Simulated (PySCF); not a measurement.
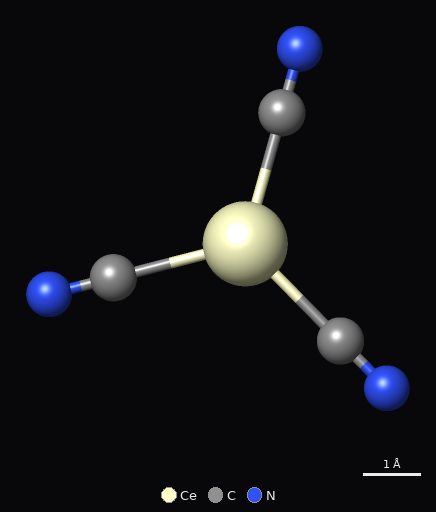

Starting structure of CeC3N3 (charge +1). Style: ball-and-stick. Shown face on.

Theory: PySCF 2.14.0, RKS PBE, Ce lcecp-2-SVP with ECP46, C def2-SVP, N def2-SVP; non-relativistic Hamiltonian with scalar-relativistic core potentials; density fitting.

Input file:
```
mol = gto.M(atom='''
Ce     0.00000    -0.00000     0.00000
C      2.40111     0.00002    -0.00000
N      3.57114     0.00003    -0.00000
C     -1.20057     2.07941    -0.00000
N     -1.78560     3.09268    -0.00000
C     -1.20054    -2.07943     0.00000
N     -1.78554    -3.09271     0.00000''',
    basis={'Ce': 'lcecp-2-SVP', 'C': 'def2-SVP', 'N': 'def2-SVP'},
    ecp={'Ce': 'lcecp-2-SVP'},
    charge=1, spin=0)
mf = dft.RKS(mol, xc='PBE')
mf.grids.atom_grid = (50, 194)  # f atoms: at least (60, 302), unpruned
mf = mf.density_fit()  # Ce AutoAux, C def2-universal-JKFIT, N def2-universal-JKFIT
mf.conv_tol = 1e-08; mf.max_cycle = 55
mf.kernel(dm0)
# quasi-Newton relaxation in Cartesian coordinates to a largest gradient under 0.00045 Eh/bohr, steps kept in the point group
```

Command:
```bash
OMP_NUM_THREADS=2 python run.py
```

Question: Where does the relaxation end?

Answer: The largest moves after the best rigid fit, 0.12 Å, are those of C2, C4 and C6. Largest moves by element: C 0.12 Å, N 0.10 Å. Ce stays in place. Among the contacts that change: Ce1–C2 2.401 → 2.286 Å, C2–N3 1.170 → 1.186 Å. The energy falls by 7.04 kcal/mol in 4 geometry steps. The largest force component goes from 3.2 to 0.0012 eV/Å.

Final geometry:

```xyz
7

Ce    0.0000    0.0000    0.0000
C     2.2858    0.0000    0.0000
N     3.4715    0.0000    0.0000
C    -1.1429    1.9796    0.0000
N    -1.7358    3.0064    0.0000
C    -1.1429   -1.9796    0.0000
N    -1.7357   -3.0064    0.0000
```

The end point in the same view:

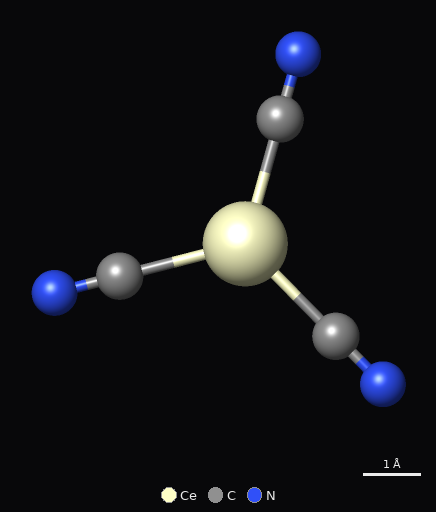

The PySCF run behind this (7 atoms in its input) needed 22 s of wall time on 2 threads of Arm Neoverse V2. The host was shared with other jobs, which can slow a run.
